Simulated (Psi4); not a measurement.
# SiHCl (SMILES [SiH]Cl): a chain of runs, part 3 of 3

Psi4 1.11.

### Step 6. The doublet anion: a geometry optimisation at UMP2/def2-SVPD (density fitting, density fitting for correlation) (run 5)

File clhsi.xyz:

```xyz
3
ClHSi
Si    -0.566806     0.573024    -0.243773
Cl     1.290736     0.350829     0.744359
H     -0.744836    -0.911723    -0.510602
```

File calc.py:

```python
import psi4

psi4.set_memory(1600000000)
psi4.set_num_threads(1)
psi4.core.set_output_file('run.log', False)

with open('clhsi.xyz') as f:
    atoms = ''.join(f.readlines()[2:])
geom = psi4.geometry('-1 2\n' + atoms + 'symmetry c1')

options = {'basis': 'def2-SVPD', 'reference': 'uhf', 'geom_maxiter': 50, 'num_frozen_docc': 10}
psi4.set_options(options)

e = psi4.optimize('mp2')
print('E =', round(e, 9))
geom.save_xyz_file('final.xyz', False)
```

Launch:

```
python calc.py
```

run.log:

```text
gradient() will perform analytic gradient computation.
    For method 'MP2', SCF Algorithm Type (re)set to DISK_DF.

   => Loading Basis Set <=

    Name: DEF2-SVPD
    Role: ORBITAL
    Keyword: BASIS

         ---------------------------------------------------------
                                   SCF
                              UHF Reference
                        1 Threads,   1525 MiB Core
         ---------------------------------------------------------

  ==> Geometry <==

    Molecular point group: c1
    Full point group: Cs

    Geometry (in Angstrom), charge = -1, multiplicity = 2:

       Center              X                  Y                   Z               Mass
    ------------   -----------------  -----------------  -----------------  -----------------
         SI          -1.145900311207     0.145617866166    -0.000000000000    27.976926534650
         CL           0.957993743191    -0.077692583836     0.000000000000    34.968852682000
         H           -1.429983585595    -1.346582771605    -0.000000000000     1.007825032230

  Running in c1 symmetry.

  Rotational constants: A =      7.60023  B =      0.23642  C =      0.22929 [cm^-1]
  Rotational constants: A = 227849.27200  B =   7087.71764  C =   6873.89119 [MHz]
  Nuclear repulsion =   67.731957425886478

  Charge       = -1
  Multiplicity = 2
  Electrons    = 33
  Nalpha       = 17
  Nbeta        = 16

  ==> Algorithm <==

  SCF Algorithm Type is DISK_DF.
  DIIS enabled.
  MOM disabled.
  Fractional occupation disabled.
  Guess Type is SAD.
  Energy threshold   = 1.00e-10
  Density threshold  = 1.00e-10
  Integral threshold = 1.00e-12

  ==> Primary Basis <==

  Basis Set: DEF2-SVPD
    Blend: DEF2-SVPD
    Number of shells: 25
    Number of basis functions: 59
    Number of Cartesian functions: 63
    Spherical Harmonics?: true
    Max angular momentum: 2

   => Loading Basis Set <=

    Name: (DEF2-SVPD AUX)
    Role: JKFIT
    Keyword: DF_BASIS_SCF

  ==> Integral Setup <==

  ==> DiskDFJK: Density-Fitted J/K Matrices <==

    J tasked:                  Yes
    K tasked:                  Yes
    wK tasked:                  No
    Integrals threads:           1
    Memory [MiB]:             1144
    Algorithm:                Core
    Integral Cache:           SAVE
    Schwarz Cutoff:          1E-12
    Fitting Condition:       1E-10

   => Auxiliary Basis Set <=

  Basis Set: (DEF2-SVPD AUX)
    Blend: DEF2-UNIVERSAL-JKFIT
    Number of shells: 82
    Number of basis functions: 274
    Number of Cartesian functions: 330
    Spherical Harmonics?: true
    Max angular momentum: 4

  Minimum eigenvalue in the overlap matrix is 1.8830111866E-03.
  Reciprocal condition number of the overlap matrix is 3.6607695198E-04.
    Using symmetric orthogonalization.

  ==> Pre-Iterations <==

  SCF Guess: Superposition of Atomic Densities via on-the-fly atomic UHF (no occupation information).

   -------------------------
    Irrep   Nso     Nmo
   -------------------------
     A         59      59
   -------------------------
    Total      59      59
   -------------------------

  ==> Iterations <==

                           Total Energy        Delta E     RMS |[F,P]|

   @DF-UHF iter SAD:  -748.25418345488106   -7.48254e+02   0.00000e+00
   @DF-UHF iter   1:  -748.76720105646609   -5.13018e-01   2.96210e-03 DIIS/ADIIS
   @DF-UHF iter   2:  -748.79528033821612   -2.80793e-02   9.63034e-04 DIIS/ADIIS
   @DF-UHF iter   3:  -748.79814075277352   -2.86041e-03   3.29826e-04 DIIS/ADIIS
   @DF-UHF iter   4:  -748.79899411084341   -8.53358e-04   1.24345e-04 DIIS/ADIIS
   @DF-UHF iter   5:  -748.79915548342751   -1.61373e-04   5.07340e-05 DIIS
   @DF-UHF iter   6:  -748.79918920256125   -3.37191e-05   2.03512e-05 DIIS
   @DF-UHF iter   7:  -748.79919475861129   -5.55605e-06   9.59639e-06 DIIS
   @DF-UHF iter   8:  -748.79919584136064   -1.08275e-06   4.82251e-06 DIIS
   @DF-UHF iter   9:  -748.79919616913969   -3.27779e-07   1.79976e-06 DIIS
   @DF-UHF iter  10:  -748.79919622361035   -5.44707e-08   8.25153e-07 DIIS
   @DF-UHF iter  11:  -748.79919623682542   -1.32151e-08   5.31348e-07 DIIS
   @DF-UHF iter  12:  -748.79919624403726   -7.21184e-09   2.83757e-07 DIIS
   @DF-UHF iter  13:  -748.79919624621755   -2.18029e-09   1.11287e-07 DIIS
   @DF-UHF iter  14:  -748.79919624648244   -2.64890e-10   2.96740e-08 DIIS
   @DF-UHF iter  15:  -748.79919624649312   -1.06866e-11   8.34011e-09 DIIS
   @DF-UHF iter  16:  -748.79919624649324   -1.13687e-13   2.89780e-09 DIIS
   @DF-UHF iter  17:  -748.79919624649324    0.00000e+00   9.56885e-10 DIIS
   @DF-UHF iter  18:  -748.79919624649369   -4.54747e-13   3.29223e-10 DIIS
   @DF-UHF iter  19:  -748.79919624649381   -1.13687e-13   1.55147e-10 DIIS
   @DF-UHF iter  20:  -748.79919624649358    2.27374e-13   8.10628e-11 DIIS
  Energy and wave function converged.

  ==> Post-Iterations <==

   @Spin Contamination Metric:   3.120354342E-02
   @S^2 Expected:                7.500000000E-01
   @S^2 Observed:                7.812035434E-01
   @S   Expected:                5.000000000E-01
   @S   Observed:                5.000000000E-01

    Orbital Energies [Eh]
    ---------------------

    Alpha Occupied:

       1A   -104.580186     2A    -68.535280     3A    -10.342682
       4A     -7.816835     5A     -7.816279     6A     -7.814938
       7A     -5.903545     8A     -4.017831     9A     -4.010226
      10A     -4.007517    11A     -0.879098    12A     -0.457078
      13A     -0.298987    14A     -0.281949    15A     -0.258947
      16A     -0.124439    17A     -0.052083

    Alpha Virtual:

[... 31 lines left out ...]
  @DF-UHF Final Energy:  -748.79919624649358
[... 32 lines left out ...]
 Dipole Z            :          0.0000000           -0.0000000            0.0000000
[... 126 lines left out ...]
  RMS_MOGRAD_CONVERGENCE        => (empty)
[... 53 lines left out ...]
	DF-SCS(N)-MP2 Total Energy (a.u.)  :  -748.90190815490166
[... 187 lines left out ...]
   @DF-UHF iter   0:  -748.78513962703539   -7.48785e+02   3.06364e-03
[... 6 lines left out ...]
   @DF-UHF iter   7:  -748.80468361439705   -1.37344e-08   7.21152e-07 DIIS
[... 6 lines left out ...]
   @DF-UHF iter  14:  -748.80468363293812   -2.27374e-13   1.72636e-09 DIIS
[... 9 lines left out ...]
   @S^2 Observed:                7.807809925E-01
[... 16 lines left out ...]
    Two-Electron Energy =                 359.8211493140422021
[... 95 lines left out ...]
  LS_THC_WEIGHTS_TOLERANCE      => (empty)
[... 75 lines left out ...]
	For this residual convergence, default PCG convergence is:     1.00e-07
[... 117 lines left out ...]
	Measures of convergence in internal coordinates in au.
[... 77 lines left out ...]
   @DF-UHF iter   3:  -748.80665069900624   -7.58607e-06   1.69840e-05 DIIS
[... 6 lines left out ...]
   @DF-UHF iter  10:  -748.80665300051282   -6.01744e-10   6.08692e-08 DIIS
[... 6 lines left out ...]
   @DF-UHF iter  17:  -748.80665300060514    3.41061e-13   4.68357e-11 DIIS
[... 10 lines left out ...]
    Final Occupation by Irrep:
[... 38 lines left out ...]
 Dipole Y            :          1.0656965           -1.2051917           -0.1394951
[... 104 lines left out ...]
  PCG_CONVERGENCE               => (empty)
[... 75 lines left out ...]
	DF-SOS-MP2 Total Energy (a.u.)     :  -749.03841093333961
[... 155 lines left out ...]
                           Total Energy        Delta E     RMS |[F,P]|
[... 7 lines left out ...]
   @DF-UHF iter   6:  -748.80700896269639   -2.84570e-09   1.67989e-07 DIIS
[... 6 lines left out ...]
   @DF-UHF iter  13:  -748.80700896325368   -2.27374e-13   4.25400e-10 DIIS
[... 9 lines left out ...]
   @S   Expected:                5.000000000E-01
[... 16 lines left out ...]
    Total Energy =                       -748.8070089632534518
[... 96 lines left out ...]
  MAX_MOGRAD_CONVERGENCE        => (empty)
[... 74 lines left out ...]
	For this energy convergence, default residual convergence is:     3.16e-07
[... 121 lines left out ...]
	   Step    Total Energy     Delta E     Max Force     RMS Force      Max Disp      RMS Disp
[... 73 lines left out ...]
   @DF-UHF iter   4:  -748.80709034589404   -2.75738e-08   6.13968e-07 DIIS
[... 6 lines left out ...]
   @DF-UHF iter  11:  -748.80709034960410   -1.36424e-12   2.01615e-09 DIIS
[... 9 lines left out ...]
   @S^2 Expected:                7.500000000E-01
[... 16 lines left out ...]
    One-Electron Energy =               -1168.4618293316818836
[... 79 lines left out ...]
  E_CONVERGENCE                 => 1e-08           !
[... 91 lines left out ...]
	Warning: cc_lambda option is changed to TRUE
[... 116 lines left out ...]
	                                 ==> Convergence Check <==
[... 78 lines left out ...]
   @DF-UHF iter   2:  -748.80711548733404   -1.32207e-07   2.18838e-06 DIIS
[... 6 lines left out ...]
   @DF-UHF iter   9:  -748.80711550764988   -2.27374e-12   5.45001e-09 DIIS
[... 9 lines left out ...]
   @Spin Contamination Metric:   2.966524506E-02
[... 16 lines left out ...]
    Nuclear Repulsion Energy =             62.3818876119885743
[... 70 lines left out ...]
  DIE_IF_NOT_CONVERGED          => (empty)
[... 85 lines left out ...]
  R_CONVERGENCE                 => (empty)
[... 54 lines left out ...]
	DF-MP2 Total Energy (a.u.)         :  -749.04271178840611
[... 155 lines left out ...]
   @DF-UHF iter   1:  -748.80712643832294   -2.37012e-04   2.76420e-06 DIIS
[... 6 lines left out ...]
   @DF-UHF iter   8:  -748.80712647356052   -5.68434e-13   4.70237e-09 DIIS
[... 9 lines left out ...]
   @Spin Contamination Metric:   2.965276344E-02
[... 54 lines left out ...]
    Nuclear Repulsion Energy =             62.3374998489287790
[... 70 lines left out ...]
  DIE_IF_NOT_CONVERGED          => (empty)
[... 85 lines left out ...]
  R_CONVERGENCE                 => (empty)
[... 4 lines left out ...]
  SOS_TYPE                      => (empty)
  TRIPLES_IABC_TYPE             => (empty)
  WFN                           => (empty)
  WFN_TYPE                      => DF-OMP2         !
  WRITER_FILE_LABEL             => (empty)
  ZORA_BASIS_TOLERANCE          => (empty)
  ZORA_NR_DEBUG                 => (empty)
  ZORA_PRUNING_SCHEME           => (empty)
  ZORA_RADIAL_POINTS            => (empty)
  ZORA_SPHERICAL_POINTS         => (empty)

	Warning: cc_lambda option is changed to TRUE
	For this residual convergence, default PCG convergence is:     1.00e-07
	For this energy convergence, default residual convergence is:     3.16e-07

 ==============================================================================
 ==============================================================================
 ==============================================================================

                       DF-MP2

 ==============================================================================
 ==============================================================================
 ==============================================================================

	MO spaces...

	 FC   AOCC   BOCC  AVIR   BVIR   FV
	------------------------------------------
	 10     7     6    42     43     0
	Reading DF integrals from disk ...
	Number of basis functions in the DF-HF basis: 274
	Number of basis functions in the DF-CC basis: 179

	Minimum required memory for amplitudes:      1.98 MB

	Computing DF-MP2 energy using SCF MOs (Canonical DF-MP2)...
	=======================================================================
	Nuclear Repulsion Energy (a.u.)    :    62.33749984892876
	DF-HF Energy (a.u.)                :  -748.80712647356165
	REF Energy (a.u.)                  :  -748.80712647356165
	Alpha-Alpha Contribution (a.u.)    :    -0.03188020596836
	Alpha-Beta Contribution (a.u.)     :    -0.17822722500702
	Beta-Beta Contribution (a.u.)      :    -0.02547853719116
	Scaled_SS Correlation Energy (a.u.):    -0.01911958105317
	Scaled_OS Correlation Energy (a.u.):    -0.21387267000843
	DF-SCS-MP2 Total Energy (a.u.)     :  -749.04011872462331
	DF-SOS-MP2 Total Energy (a.u.)     :  -749.03882186607075
	DF-SCS(N)-MP2 Total Energy (a.u.)  :  -748.90807786152243
	DF-MP2 Correlation Energy (a.u.)   :    -0.23558596816655
	DF-MP2 Total Energy (a.u.)         :  -749.04271244172821
	=======================================================================

	Computing unrelaxed response density matrices...

	Forming independent-pairs...
	Number of alpha independent-pairs:714
	Number of beta independent-pairs :688
	Computing the generalized Fock matrix (GFM)...
	Computing the orbital gradient...
	Forming effective orbital gradient...
	Solving orbital Z-vector equations...

	            PCG Solver
	   ------------------------------
	Iter     RMS Z Vector        RMS Residual
	----    ---------------    ---------------
	  1         9.58e-04         3.56e-04
	  2         3.09e-04         1.98e-04
	  3         2.21e-04         6.66e-05
[... 8 lines of this table left out ...]
	 12         7.02e-08         2.20e-08

	Computing the relaxed PDMs and GFM...

	total time  =          0 seconds =       0.00 minutes

	Forming Gamma^tilde...
	Backtransforming OPDM, TPDM, and GFM to the AO basis...

	total time  =          0 seconds =       0.00 minutes
    Molecular point group: c1
    Full point group: Cs

    Geometry (in Bohr), charge = -1, multiplicity = 2:

       Center              X                  Y                   Z
    ------------   -----------------  -----------------  -----------------
         SI          -2.375700044839     0.286636097084    -0.000000000000
         CL           1.981132271902    -0.154664316315     0.000000000000
         H           -2.791294963826    -2.590492649440    -0.000000000000

  -Total gradient:
     Atom            X                  Y                   Z
    ------   -----------------  -----------------  -----------------
       1        0.000071059867    -0.000010297389     0.000000000000
       2       -0.000071174993     0.000007422840    -0.000000000000
       3        0.000000115125     0.000002874549    -0.000000000000

    			-----------------------------------------

    			 OPTKING 3.0: for geometry optimizations

    			        with contributions from

    			-----------------------------------------

	                            ===> Fragment 1 <==

	 Z (Atomic Numbers)          Masses                          Geom
	      14.000000            27.976927         -2.37570004  0.28663610 -0.00000000
	      17.000000            34.968853          1.98113227 -0.15466432  0.00000000
	       1.000000             1.007825         -2.79129496 -2.59049265 -0.00000000

	 - Coordinate -           - BOHR/RAD -       - ANG/DEG -
	 R(1,2)           =         4.379125           2.317333
	 R(1,3)           =         2.906990           1.538313
	 B(2,1,3)         =         1.613307          92.435675

	        --- Internal Coordinate Step in ANG or DEG, aJ/ANG or AJ/DEG ---
	-------------------------------------------------------------------------------
	           Coordinate      Previous         Force          Change          New
	           ----------      --------        ------          ------        ------
	               R(1,2)       2.31733        0.00059        0.00052       2.31785
	               R(1,3)       1.53831        0.00002       -0.00000       1.53831
	             B(2,1,3)      92.43567       -0.00000       -0.00637      92.42931
	-------------------------------------------------------------------------------

	                                 ==> Convergence Check <==

	Measures of convergence in internal coordinates in au.

	Criteria marked as inactive (o), active & met (*), and active & unmet ( ).

	----------------------------------------------------------------------------------------------
	   Step    Total Energy     Delta E     Max Force     RMS Force      Max Disp      RMS Disp
	----------------------------------------------------------------------------------------------
	  Convergence Criteria     1.00e-06 *    3.00e-04 *             o    1.20e-03 *             o
	----------------------------------------------------------------------------------------------
	     7    -749.04271244   -6.53e-07 *    7.16e-05 *    4.13e-05 o    9.81e-04 *    5.70e-04 o  ~
	----------------------------------------------------------------------------------------------

Next Geometry in Ang
	Fragment 1 (Ang)

	   Si  -1.2574043504   0.1516955883  -0.0000000000
	   Cl   1.0486522984  -0.0818455162   0.0000000000
	    H  -1.4771339046  -1.3708432877  -0.0000000000

    Final optimized geometry and variables:
    Molecular point group: c1
    Full point group: Cs

    Geometry (in Angstrom), charge = -1, multiplicity = 2:

    SI          -1.257166323116     0.151681290332    -0.000000000000
    CL           1.048370049614    -0.081844831498     0.000000000000
    H           -1.477089683114    -1.370829674492    -0.000000000000

[set-up sections that repeat, and orbital energies of the middle runs, are left out above]
```

The script printed:

```text
Some dependencies such as QCElemental have not yet finished migration to pydantic v2. If issues are encountered please downgrade pydantic or upgrade QCElemental as appropriate
Optimizer: Optimization complete!
E = -749.042712442
```

Run time: 11 s. Hardware: 1 thread of Intel Xeon 6975P-C (Granite Rapids), shared host; peak memory 0.65 GiB.

Steps, from the record of the run:

| step | energy from the first frame kept (eV) | largest force (eV/Å) |
| --- | --- | --- |
| 0 | 0.0000 | 2.1252 |
| 1 | -0.1350 | 1.0056 |
| 2 | -0.1798 | 0.3041 |
| 3 | -0.1852 | 0.1083 |
| 4 | -0.1860 | 0.0406 |
| 5 | -0.1861 | 0.0156 |
| 6 | -0.1861 | 0.0037 |

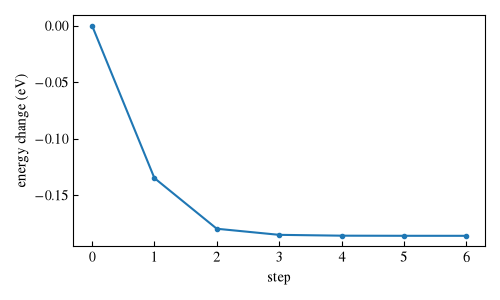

Energy along the run.

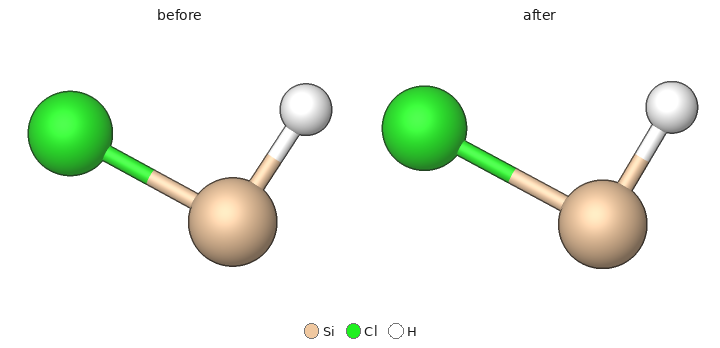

Before and after, at one scale.

After the run. Bond lengths: Si1–Cl2 2.317 Å, Si1–H3 1.538 Å. Angles: Cl2–Si1–H3 92.4°.

### Step 7. Outcome

What follows sums up all 3 parts.

| quantity | value |
| --- | --- |
| run 1, MP2/def2-SVPD: total energy at the end | -749.00708 Eh |
| run 1, MP2/def2-SVPD: correlation energy (10 core orbitals frozen) | -229.4 mEh |
| doublet cation, run 2: total energy | -748.66327 Eh |
| doublet cation, run 2: HOMO energy (Hartree–Fock orbitals) (highest over α and β) | -18.32 eV |
| doublet cation, run 2: LUMO energy (Hartree–Fock orbitals) (lowest over α and β) | -7.97 eV |
| doublet cation, run 2: correlation energy (10 core orbitals frozen) | -207.5 mEh |
| doublet cation, run 2: ⟨S²⟩ of the reference determinant | 0.772 |
| doublet cation, run 3: total energy at the end | -748.67893 Eh |
| doublet cation, run 3: HOMO energy (Hartree–Fock orbitals) (highest over α and β) | -17.80 eV |
| doublet cation, run 3: LUMO energy (Hartree–Fock orbitals) (lowest over α and β) | -6.91 eV |
| doublet cation, run 3: correlation energy (10 core orbitals frozen) | -204.6 mEh |
| doublet cation, run 3: ⟨S²⟩ of the reference determinant | 0.761 |
| doublet anion, run 4: total energy | -749.03587 Eh |
| doublet anion, run 4: HOMO energy (Hartree–Fock orbitals) (highest over α and β) | -1.42 eV |
| doublet anion, run 4: LUMO energy (Hartree–Fock orbitals) (lowest over α and β) | 6.86 eV |
| doublet anion, run 4: correlation energy (10 core orbitals frozen) | -236.7 mEh |
| doublet anion, run 4: ⟨S²⟩ of the reference determinant | 0.781 |
| doublet anion, run 5: total energy at the end | -749.04271 Eh |
| doublet anion, run 5: HOMO energy (Hartree–Fock orbitals) (highest over α and β) | -1.89 eV |
| doublet anion, run 5: LUMO energy (Hartree–Fock orbitals) (lowest over α and β) | 6.58 eV |
| doublet anion, run 5: correlation energy (10 core orbitals frozen) | -235.6 mEh |
| doublet anion, run 5: ⟨S²⟩ of the reference determinant | 0.780 |
| adiabatic electron affinity (to the doublet anion, no zero-point term) | 0.970 eV |
| adiabatic ionisation energy (to the doublet cation, no zero-point term) | 8.929 eV |

The adiabatic electron affinity (to the doublet anion, no zero-point term) is 0.97 eV (93.6 kJ/mol). The adiabatic ionisation energy (to the doublet cation, no zero-point term) is 8.93 eV (206 kcal/mol). The optimisation (run 1, MP2/def2-SVPD) took 4 steps and changed the energy by -0.013 eV. The optimisation (doublet cation, run 3) took 6 steps and changed the energy by -0.426 eV. The optimisation (doublet anion, run 5) took 7 steps and changed the energy by -0.186 eV.
